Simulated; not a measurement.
**CH2AgO2 (charge +1): density, localisation and related maps**

```xyz
6

Ag    0.4401   -0.4143   -2.6133
O     0.1192    0.9809    0.2852
C    -0.1300   -0.2973    0.3914
O    -0.0705   -1.0308   -0.5739
H     0.0361    1.4491    1.1292
H    -0.3950   -0.6876    1.3813
```

Geometry: PBE0-D4/def2-TZVP; core potentials replace the inner electrons of Ag.

These are results of RKS PBE0-D4/def2-TZVPPD, not measurements.

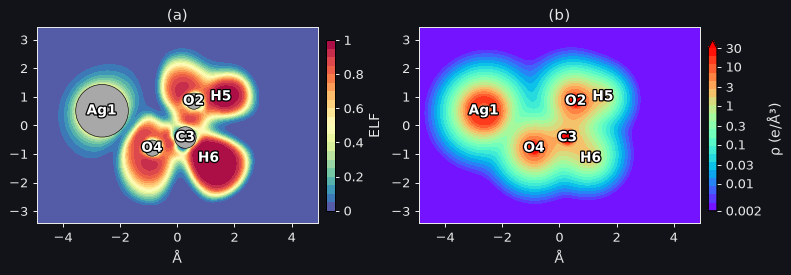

Figure 1. (a) electron localisation function; (b) electron density on the molecular plane. Grey discs cover the atomic cores in the ELF map.

What do the fields say about this system?

- Atoms in the plane: Ag, O, C and H.
- C–O (1.21 Å): ρ is about 3.4 e/Å³ halfway; the ELF peaks at about 0.85 between the atoms; a short, multiple covalent bond.
- Ag–O (2.19 Å): ρ is about 0.48 e/Å³ halfway; the ELF peaks at about 0.90 in the valence shell of O, 0.6 Å from its nucleus, and drops to about 0.10 between the two atoms.
- O–H (0.97 Å): ρ is about 3.9 e/Å³ halfway; the ELF climbs to about 1 towards the hydrogen, as it does in any bond to H (a covalent bond by its length).
- C–O (1.31 Å): ρ at the midpoint is about 2.7 e/Å³; the ELF peaks at about 0.90 between the atoms, as expected for a polar covalent bond.
- C–H (1.10 Å): ρ is about 2.2 e/Å³ halfway; the ELF climbs to about 1 towards the hydrogen: an ordinary covalent bond to hydrogen.
- The ELF also peaks beside O2, away from the bonds: lone-pair regions.

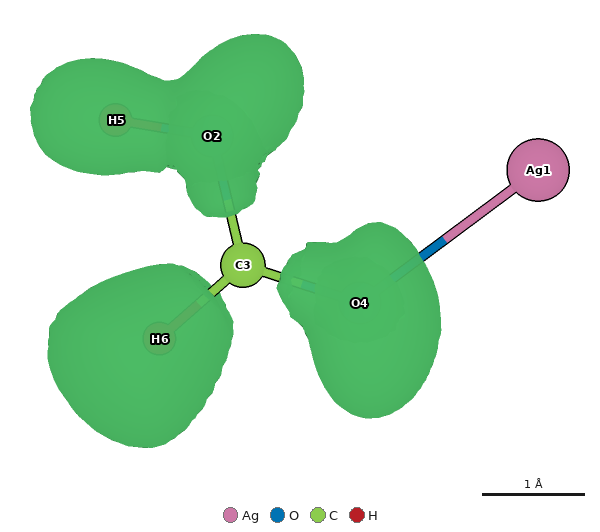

Figure 2. Isosurface of the ELF at 0.75 (green), seen across its widest extent. Core shells and regions of very low density are left out.

Describe the localisation domains.

The surface consists of one region around a hydrogen nucleus, one region on O in which the atom's valence shell and bonds are merged and one joined region spread over several atoms (H, O), in which their bonds and any lone pairs are merged.

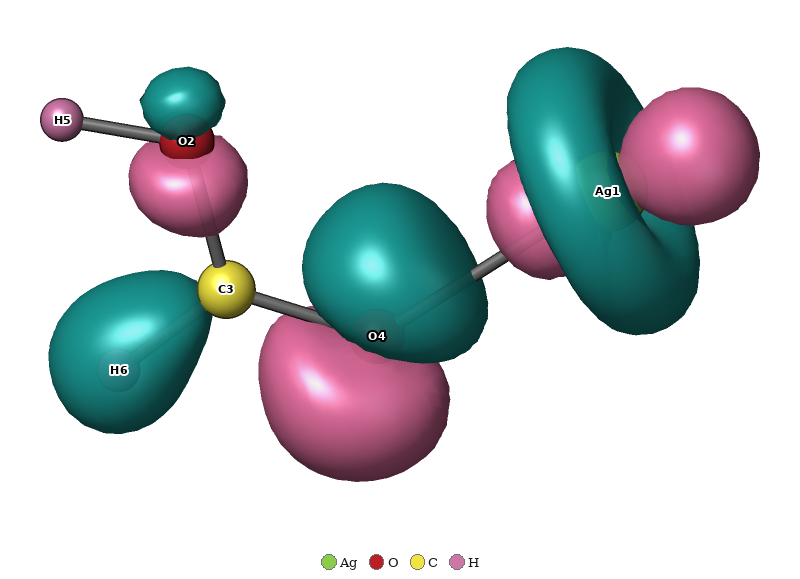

Figure 3. One frontier orbital at ±0.15 Å⁻³ᐟ² (teal and pink are the two phases), seen at a tilt.

Which orbital is it: HOMO or LUMO?

The HOMO, at −13.86 eV. Its weight (Hirshfeld) is mainly on Ag1 (about 45 %), O4 (about 40 %) and C3 (about 10 %).

Timing: the PBE0-D4/def2-TZVPPD run behind this (6 atoms in its input) needed 1.2 s of wall time on 4 threads of Intel Xeon 6975P-C. The command was `dft run in.yaml --threads 4 --pin off --events-out ev --progress --plain --max-ram 9574MiB`. The host was shared, and the program was a development build.
